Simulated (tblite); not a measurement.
**C₅H₁₀F₂OSi: geometry relaxation (part 4 of 4)**

C₅H₁₀F₂OSi; GFN2-xTB geometry optimisation, gas phase (tblite 0.8.0). It belongs to a series of runs on one base structure; here: H on C replaced by CH2F.

Geometry of the input (Å):
```
O  3.3548  -0.0594  0.0843
Si 2.0741  -1.0679  -0.4458
C  0.4195  -0.2151  -0.1686
C  0.4289  1.0846  -0.4404
C  -0.6644  2.0310  -0.3239
F  -0.3572  3.0633  0.5691
C  -0.6666  -1.0645  0.2281
C  -2.0785  -0.7458  0.2462
F  -2.6744  -0.4740  -0.9821
H  2.9205  0.6766  0.6080
H  2.2325  -1.4116  -1.8378
H  2.0276  -2.2448  0.4572
H  1.4028  1.5000  -0.7643
H  -0.6312  2.5939  -1.3237
H  -1.6825  1.7267  -0.2513
H  -0.4477  -1.6155  1.2320
H  -0.5901  -1.9635  -0.4810
H  -2.4619  -0.0861  1.0688
H  -2.6160  -1.7187  0.5330
```

Trajectory as extended XYZ, continued
```
19
Properties=species:S:1:pos:R:3:forces:R:3 step=164 energy=-845.95435
O     3.2692   -0.2348    0.2917    0.0360   0.0310  -0.0020
Si    1.9399   -1.1493    0.1583    0.0390  -0.0070   0.0080
C     0.4117   -0.1402   -0.3073   -0.0350  -0.0060   0.0780
C     0.4064    1.1901   -0.2941   -0.0160   0.0040   0.0360
C    -0.7417    2.0822   -0.6328   -0.0540  -0.0010  -0.0440
F    -0.2937    3.3611   -0.8761   -0.0030  -0.0270  -0.0170
C    -0.8214   -0.9377   -0.6455    0.0010  -0.0500  -0.0740
C    -1.7848   -1.0746    0.5352    0.0590  -0.0590  -0.0460
F    -2.5614    0.0492    0.6868    0.0110   0.0170  -0.0060
H     3.2520    0.6958    0.4956   -0.0090  -0.0140   0.0450
H     2.2902   -2.0820   -0.9066   -0.0350  -0.0090  -0.0200
H     1.6614   -1.8449    1.4193    0.0130   0.0190   0.0240
H     1.2910    1.7445   -0.0090    0.0430  -0.0400  -0.0370
H    -1.2675    1.7477   -1.5352   -0.0080   0.0590   0.0060
H    -1.4589    2.1553    0.1924    0.0000   0.0100   0.0060
H    -0.5251   -1.9489   -0.9322   -0.0120   0.0390  -0.0100
H    -1.3539   -0.4879   -1.4892   -0.0440  -0.0250   0.0890
H    -1.2436   -1.2070    1.4790   -0.0160  -0.0240  -0.0600
H    -2.4797   -1.9092    0.3776    0.0290   0.0820   0.0230
19
Properties=species:S:1:pos:R:3:forces:R:3 step=168 energy=-845.96108
O     3.2617   -0.2299    0.3159   -0.0020  -0.0470  -0.0220
Si    1.9374   -1.1497    0.1563   -0.0280   0.0460   0.0050
C     0.4028   -0.1334   -0.2904    0.0310  -0.0440  -0.0670
C     0.4023    1.1969   -0.2987    0.0070  -0.0300  -0.0090
C    -0.7395    2.0929   -0.6587    0.0120  -0.0110   0.0330
F    -0.2871    3.3721   -0.8838    0.0310   0.0240   0.0090
C    -0.8226   -0.9384   -0.6358   -0.0400  -0.0150   0.0090
C    -1.7700   -1.0948    0.5520   -0.0140   0.0690  -0.0150
F    -2.5019    0.0563    0.7548    0.0830  -0.0840   0.0270
H     3.2248    0.6968    0.5295    0.0090   0.0450   0.0570
H     2.2834   -2.0622   -0.9304   -0.0310   0.0240   0.0190
H     1.6494   -1.8651    1.4040    0.0340   0.0040   0.0190
H     1.2995    1.7392   -0.0282   -0.0240   0.0210  -0.0140
H    -1.2412    1.7741   -1.5776   -0.0360  -0.0280  -0.0410
H    -1.4769    2.1583    0.1495    0.0120   0.0110   0.0000
H    -0.5163   -1.9406   -0.9401   -0.0350   0.0180  -0.0090
H    -1.3867   -0.4862   -1.4568    0.0500   0.0160   0.0310
H    -1.2283   -1.2910    1.4840   -0.0210   0.0090  -0.0680
H    -2.5005   -1.8859    0.3621   -0.0360  -0.0300   0.0350
19
Properties=species:S:1:pos:R:3:forces:R:3 step=173 energy=-845.97499
O     3.2296   -0.1964    0.3484    0.0050   0.0220  -0.0440
Si    1.9231   -1.1339    0.1560    0.0420  -0.0660   0.0170
C     0.3871   -0.1502   -0.3353   -0.0550   0.0580   0.0240
C     0.3921    1.1808   -0.3376   -0.0260   0.0440  -0.1130
C    -0.7395    2.0938   -0.6936   -0.0210   0.0230  -0.0260
F    -0.2532    3.3594   -0.9313    0.0040   0.0370  -0.0290
C    -0.8526   -0.9473   -0.6557   -0.0090  -0.0210   0.0080
C    -1.7396   -1.1177    0.5757   -0.0410  -0.0420   0.0230
F    -2.3278    0.0796    0.9254    0.0580  -0.1460  -0.0040
H     3.1756    0.7035    0.6552    0.0190   0.0190   0.0540
H     2.3241   -2.0372   -0.9155   -0.0200  -0.0090  -0.0130
H     1.6373   -1.8474    1.4047   -0.0150  -0.0150   0.0230
H     1.3017    1.7240   -0.0993   -0.1120  -0.0690   0.0130
H    -1.2664    1.7856   -1.6058    0.0580  -0.0250   0.0120
H    -1.4725    2.1951    0.1156    0.0630  -0.0540   0.0410
H    -0.5648   -1.9462   -0.9988   -0.0690   0.1230   0.0390
H    -1.4463   -0.4636   -1.4368    0.0560  -0.0180   0.0150
H    -1.1564   -1.4491    1.4407   -0.0020   0.0460   0.0020
H    -2.5615   -1.8236    0.3956    0.0650   0.0950  -0.0420
19
Properties=species:S:1:pos:R:3:forces:R:3 step=178 energy=-845.99034
O     3.2119   -0.1854    0.3524   -0.0020   0.0360  -0.0270
Si    1.9052   -1.1233    0.1574   -0.0070  -0.0190  -0.0210
C     0.3725   -0.1392   -0.3509   -0.0010   0.0080   0.0050
C     0.3789    1.1902   -0.3931    0.0020  -0.0160   0.0330
C    -0.7505    2.0988   -0.7603    0.0440  -0.0190   0.0040
F    -0.2841    3.3798   -0.9430    0.0200   0.0260  -0.0140
C    -0.8707   -0.9331   -0.6538   -0.0140   0.0740   0.0100
C    -1.6915   -1.1439    0.6131   -0.0610  -0.0090   0.0350
F    -2.1752    0.0591    1.0765   -0.0150  -0.0420   0.0220
H     3.1872    0.6426    0.8248    0.0060  -0.0350   0.0090
H     2.2933   -2.0087   -0.9356    0.0250   0.0090   0.0450
H     1.6196   -1.8435    1.4044   -0.0130  -0.0130  -0.0140
H     1.2778    1.7290   -0.1325    0.0720   0.0430  -0.0170
H    -1.2295    1.8065   -1.7005   -0.0500  -0.0140  -0.0280
H    -1.4987    2.1530    0.0374   -0.0370  -0.0160   0.0020
H    -0.6088   -1.9128   -1.0504    0.0390  -0.0520   0.0210
H    -1.4938   -0.4206   -1.3879   -0.0350   0.0310  -0.0240
H    -1.0848   -1.5643    1.4218   -0.0120  -0.0040  -0.0460
H    -2.5686   -1.7748    0.4278    0.0400   0.0110   0.0060
19
Properties=species:S:1:pos:R:3:forces:R:3 step=183 energy=-845.99567
O     3.2014   -0.1781    0.3460   -0.0330  -0.0010   0.0220
Si    1.8918   -1.1148    0.1552    0.0280   0.0130  -0.0010
C     0.3663   -0.1234   -0.3549    0.0200   0.0090   0.0290
C     0.3807    1.2049   -0.4146    0.0450  -0.0040  -0.0170
C    -0.7529    2.1043   -0.7892   -0.0030   0.0160   0.0040
F    -0.3071    3.3986   -0.9285   -0.0010  -0.0100   0.0140
C    -0.8788   -0.9169   -0.6462   -0.0180   0.0020   0.0170
C    -1.6786   -1.1536    0.6315   -0.0070  -0.0150   0.0110
F    -2.1257    0.0373    1.1573    0.0030  -0.0380  -0.0150
H     3.2076    0.5921    0.9090   -0.0040  -0.0420  -0.0140
H     2.2881   -1.9964   -0.9345    0.0380  -0.0080   0.0000
H     1.5868   -1.8544    1.3876    0.0200   0.0210  -0.0090
H     1.2889    1.7423   -0.1789    0.0080   0.0230  -0.0070
H    -1.2067    1.8314   -1.7487   -0.0070  -0.0310  -0.0310
H    -1.5253    2.1177   -0.0125   -0.0170   0.0250   0.0140
H    -0.6062   -1.8957   -1.0451   -0.0350   0.0210  -0.0050
H    -1.5104   -0.4027   -1.3734   -0.0240  -0.0130   0.0190
H    -1.0594   -1.6220    1.4035   -0.0210   0.0220  -0.0220
H    -2.5702   -1.7615    0.4440    0.0070   0.0090  -0.0080
19
Properties=species:S:1:pos:R:3:forces:R:3 step=188 energy=-845.99798
O     3.1915   -0.1675    0.3510   -0.0020  -0.0390  -0.0250
Si    1.8888   -1.1114    0.1550    0.0100  -0.0040  -0.0130
C     0.3614   -0.1213   -0.3561   -0.0080   0.0080  -0.0210
C     0.3876    1.2064   -0.4335   -0.0220   0.0070   0.0130
C    -0.7473    2.1092   -0.8019   -0.0040   0.0030  -0.0190
F    -0.2977    3.4027   -0.9336   -0.0070  -0.0040  -0.0020
C    -0.8921   -0.9070   -0.6419   -0.0040  -0.0120  -0.0010
C    -1.6770   -1.1690    0.6394    0.0100  -0.0050  -0.0160
F    -2.1231    0.0098    1.1888   -0.0050   0.0150   0.0040
H     3.2039    0.5664    0.9576    0.0070   0.0390   0.0300
H     2.3015   -1.9881   -0.9333    0.0160  -0.0030   0.0120
H     1.5954   -1.8431    1.3943   -0.0050  -0.0020  -0.0170
H     1.3009    1.7436   -0.2154   -0.0030  -0.0100   0.0040
H    -1.2000    1.8403   -1.7650    0.0060  -0.0060   0.0130
H    -1.5224    2.1247   -0.0259    0.0210  -0.0120  -0.0080
H    -0.6308   -1.8797   -1.0634    0.0010   0.0220   0.0020
H    -1.5359   -0.3830   -1.3520    0.0060   0.0090   0.0330
H    -1.0468   -1.6475    1.3944   -0.0110   0.0020   0.0140
H    -2.5677   -1.7761    0.4491   -0.0050  -0.0090  -0.0040
19
Properties=species:S:1:pos:R:3:forces:R:3 step=192 energy=-845.99852
O     3.1947   -0.1737    0.3535    0.0030  -0.0010  -0.0070
Si    1.8882   -1.1105    0.1520   -0.0030   0.0040   0.0000
C     0.3609   -0.1173   -0.3548    0.0110  -0.0100   0.0020
C     0.3856    1.2101   -0.4313    0.0150  -0.0020  -0.0080
C    -0.7484    2.1089   -0.8097    0.0050  -0.0040   0.0100
F    -0.3038    3.4045   -0.9293   -0.0060   0.0170  -0.0090
C    -0.8931   -0.9017   -0.6385    0.0010   0.0010  -0.0040
C    -1.6736   -1.1714    0.6430   -0.0040   0.0000   0.0060
F    -2.1307    0.0037    1.1929   -0.0030   0.0020  -0.0080
H     3.2130    0.5549    0.9675    0.0040   0.0140   0.0090
H     2.3015   -1.9855   -0.9364    0.0150  -0.0070  -0.0030
H     1.5917   -1.8453    1.3878   -0.0070  -0.0110  -0.0030
H     1.2976    1.7479   -0.2108    0.0030  -0.0020   0.0000
H    -1.1877    1.8410   -1.7785   -0.0010  -0.0020  -0.0060
H    -1.5307    2.1152   -0.0423   -0.0120   0.0000   0.0080
H    -0.6342   -1.8706   -1.0686    0.0010   0.0090  -0.0050
H    -1.5411   -0.3704   -1.3382   -0.0050   0.0020   0.0010
H    -1.0413   -1.6440    1.3998   -0.0060  -0.0040   0.0050
H    -2.5584   -1.7864    0.4496   -0.0100  -0.0050   0.0100
19
Properties=species:S:1:pos:R:3:forces:R:3 step=197 energy=-845.99887
O     3.1924   -0.1706    0.3592   -0.0030  -0.0100  -0.0040
Si    1.8890   -1.1111    0.1518    0.0050  -0.0040  -0.0030
C     0.3619   -0.1181   -0.3566   -0.0020   0.0020  -0.0040
C     0.3895    1.2093   -0.4364   -0.0020   0.0020   0.0030
C    -0.7462    2.1089   -0.8091   -0.0020   0.0030  -0.0060
F    -0.3053    3.4060   -0.9312    0.0030  -0.0070   0.0010
C    -0.8950   -0.8995   -0.6380   -0.0060   0.0020   0.0010
C    -1.6738   -1.1738    0.6442   -0.0060   0.0000   0.0010
F    -2.1364    0.0009    1.1909    0.0020  -0.0020   0.0030
H     3.2086    0.5598    0.9712   -0.0030   0.0060   0.0070
H     2.3131   -1.9870   -0.9324    0.0070   0.0050  -0.0030
H     1.5851   -1.8523    1.3824    0.0010   0.0000  -0.0010
H     1.3034    1.7457   -0.2205    0.0030   0.0010   0.0010
H    -1.1888    1.8410   -1.7767   -0.0010  -0.0030  -0.0030
H    -1.5266    2.1141   -0.0394    0.0000  -0.0020   0.0050
H    -0.6391   -1.8652   -1.0763    0.0020  -0.0020   0.0020
H    -1.5456   -0.3630   -1.3312   -0.0010   0.0010  -0.0050
H    -1.0392   -1.6425    1.4015   -0.0060   0.0020   0.0070
H    -2.5569   -1.7932    0.4541    0.0110   0.0060  -0.0020
19
Properties=species:S:1:pos:R:3:forces:R:3 step=202 energy=-845.99899
O     3.1915   -0.1706    0.3638   -0.0020   0.0040   0.0050
Si    1.8910   -1.1133    0.1489   -0.0040   0.0040   0.0020
C     0.3634   -0.1199   -0.3594    0.0020   0.0010   0.0000
C     0.3910    1.2077   -0.4386    0.0000  -0.0020  -0.0040
C    -0.7462    2.1074   -0.8072    0.0000  -0.0070   0.0050
F    -0.3047    3.4039   -0.9309   -0.0010   0.0000  -0.0020
C    -0.8951   -0.9000   -0.6377    0.0070   0.0000   0.0000
C    -1.6744   -1.1709    0.6447    0.0030   0.0020   0.0060
F    -2.1358    0.0049    1.1899   -0.0030  -0.0030   0.0000
H     3.1979    0.5658    0.9691    0.0010  -0.0030   0.0000
H     2.3245   -1.9857   -0.9344   -0.0020   0.0040  -0.0020
H     1.5818   -1.8544    1.3787    0.0040  -0.0040  -0.0080
H     1.3059    1.7439   -0.2257   -0.0030  -0.0010   0.0000
H    -1.1944    1.8396   -1.7723    0.0050  -0.0010   0.0020
H    -1.5223    2.1123   -0.0327    0.0020   0.0030  -0.0030
H    -0.6400   -1.8673   -1.0730   -0.0010  -0.0040  -0.0030
H    -1.5448   -0.3644   -1.3325   -0.0010  -0.0010  -0.0030
H    -1.0418   -1.6396    1.4038   -0.0030   0.0030  -0.0010
H    -2.5572   -1.7899    0.4534   -0.0030   0.0040   0.0040
```

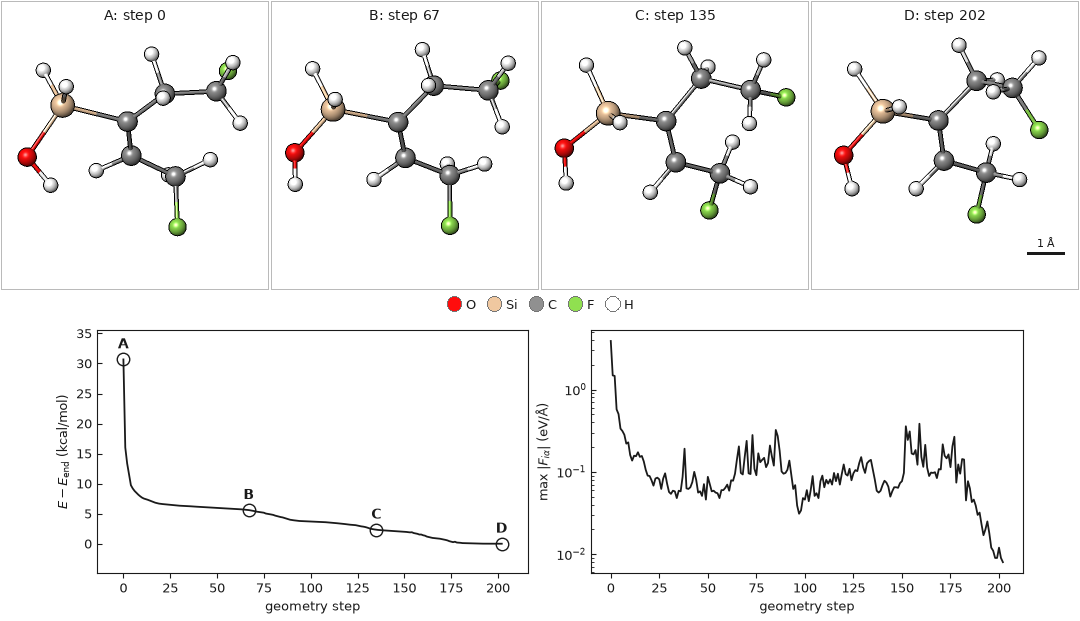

**Figure 1.** Frames of the relaxation (ball-and-stick view, seen at a tilt) above the curves, on which the letters mark them (steps are counted from 0).

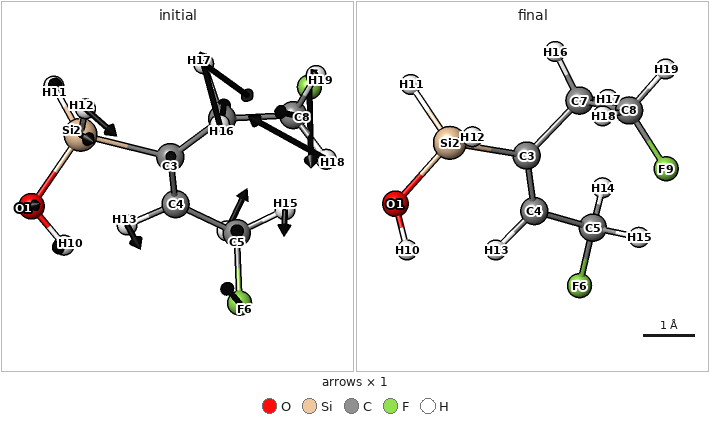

**Figure 2.** Before (left) and after (right) the relaxation, at one scale (ball-and-stick view, seen at a tilt). The black arrows give the displacements, at true length. After 202 geometry steps the energy has fallen by 30.7 kcal/mol. Largest force component: 3.9 eV/Å at the start, 0.008 eV/Å at the end. The largest move after the best rigid fit is that of H16, 2.41 Å. Largest moves by element: H 2.41 Å, F 2.32 Å, C 0.95 Å, Si 0.53 Å, O 0.29 Å. Among the contacts that change: O1–Si2 1.714 → 1.621 Å, C7–C8 1.448 → 1.525 Å, C7–H16 1.166 → 1.091 Å, C3–C7 1.435 → 1.507 Å. Among the angles that change: Si2–O1–H10 105.7° → 122.6°, C3–C7–C8 127.7° → 111.3°, H18–C8–H19 98.9° → 110.2°. (Atoms are counted from 1 in the order of the input.)

Summary

- outcome: converged
- total energy: −845.9990 eV
- wall time: 1.6 s
- peak memory: 0.18 GiB

Hardware: one thread of Arm Neoverse V1. The host was shared with other jobs.
